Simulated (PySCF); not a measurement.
**Ge$_{2}$H$_{3}$ClO: EPR calculation**

System: Ge$_{2}$H$_{3}$ClO, multiplicity 3.
Method: UKS B3LYP, IGLO-III on Cl O, def2-TZVP-core on Ge, pcH-1 on H, non-relativistic, mean-field spin-orbit, GIAO (PySCF 2.14.0).

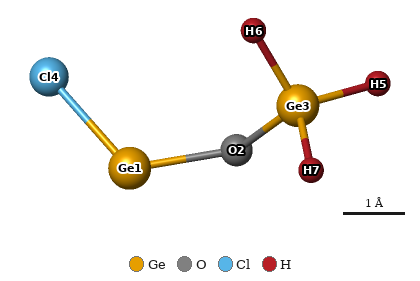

Figure 1. The structure as given in the input (ball-and-stick view, seen at a tilt; atoms are numbered from 1 in the order of the input). Sticks mark near contacts.

### Input
```
{"job": {"kind": "epr"}, "charge": 0, "multiplicity": 3}
Ge    -1.488989    -1.056609     1.015000
O     -0.322108    -0.903929    -0.326050
Ge     1.049410     0.272509    -0.356588
Cl    -3.397675    -0.015808     0.790386
H      1.512794     0.257510    -1.819973
H      0.530917     1.651574     0.082615
H      2.146277    -0.239249     0.591785
```

The first line tells a small driver script what to run in PySCF; the rest is the geometry in Å.

Launched with:
```bash
OMP_NUM_THREADS=1 python <driver script> task.json out
```

### Output
```
UKS, coarse grid
  cycle   1  E = -4691.11820101  |g| = 1.97e+00
  cycle   2  E = -4689.47771644  |g| = 2.29e+00
  cycle   3  E = -4690.75936243  |g| = 1.30e+00
  cycle   4  E = -4691.37920382  |g| = 2.71e-01
  cycle   5  E = -4691.38805064  |g| = 1.65e-01
  cycle   6  E = -4691.39772063  |g| = 4.52e-02
  cycle   7  E = -4691.39849560  |g| = 1.21e-02
  cycle   8  E = -4691.39856046  |g| = 2.32e-03
  cycle   9  E = -4691.39856548  |g| = 1.55e-03
  cycle  10  E = -4691.39856698  |g| = 7.38e-04
UKS, final grid
  cycle   1  E = -4691.39854048  |g| = 7.49e-04
  cycle   2  E = -4691.39853951  |g| = 1.80e-03
  cycle   3  E = -4691.39854073  |g| = 1.19e-04
  cycle   4  E = -4691.39854073  |g| = 8.57e-05
  cycle   5  E = -4691.39854074  |g| = 3.17e-05
  cycle   6  E = -4691.39854074  |g| = 1.26e-05
E = -4691.39854074 Eh   <S^2> = 2.0046 (exact 2.0000)
g shifts (ppm)      1          2          3
  rmc          -222       -222       -222
  gc             40         25        -12
  oz_so      -25236      -4951       5893
  total      -25418      -5148       5659
hyperfine (MHz)  atom isotope    a_iso     a_fc   dipolar eigenvalues
    0  73Ge    -277.93    -282.53    -35.99      7.12     28.87
    1   17O     -27.80     -27.53    -34.36     11.09     23.27
    2  73Ge      -9.65      -9.67     -0.75      0.28      0.47
    3  35Cl      15.39      13.51    -30.36    -10.23     40.60
    4    1H      14.80      14.82     -1.18     -0.85      2.03
    5    1H      -1.53      -1.54     -1.86     -0.97      2.83
    6    1H      -0.91      -0.91     -1.61     -1.05      2.66
zero-field splitting (cm-1)  D = -5.0267  E = -1.3219  (spin-spin -0.1436, spin-orbit -5.1206)
```

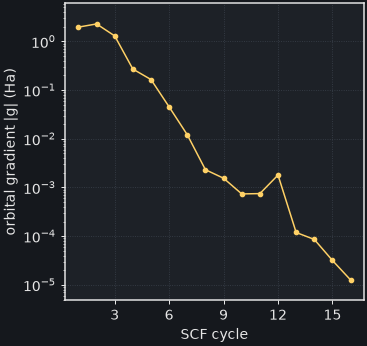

Figure 2. Convergence of the self-consistent field: orbital gradient |g| against the SCF cycle. All cycles printed in the log are drawn one after another.

### Summary

| quantity | value |
| --- | --- |
| outcome | converged |
| total energy | −4691.398541 hartree |
| ⟨S²⟩ | 2.005 |
| isotropic g | 1.9940 |
| hardware | 1 CPU thread, shared host |
| wall time | 5.3 min |
| peak memory | 0.99 GiB |

Hardware used: one thread of Arm Neoverse V1. The machine was shared with other jobs.
